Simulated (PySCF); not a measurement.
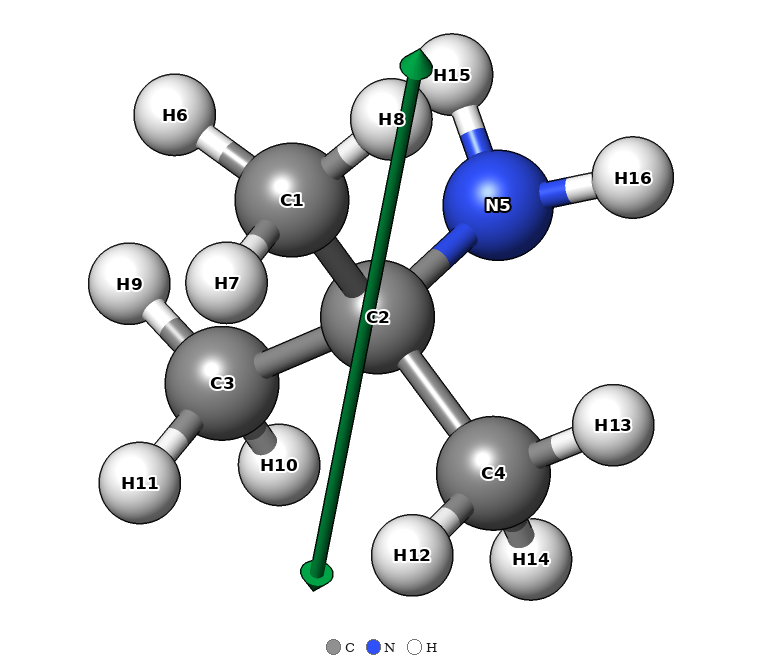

The double arrow shows the direction of the transition dipole to excited singlet state 1 (its length means nothing). Geometry: a frame of a GFN2-xTB molecular-dynamics simulation, not a minimum. Properties computed with TDDFT PBE0/def2-SVPD, vertical, gas phase, core orbitals frozen in the response (PySCF 2.14.0).

Question: Where does the transition lie, and how strong is it?

Answer: 6.03 eV (205 nm), oscillator strength 0.040, mainly HOMO → LUMO (weight 0.93); transition dipole 1.31 D.

Timing: the TDDFT PBE0/def2-SVPD run behind this (16 atoms in its input) took 16 s of wall time on one thread of Arm Neoverse V1, with a peak memory of 0.77 GiB. The host was shared with other jobs.
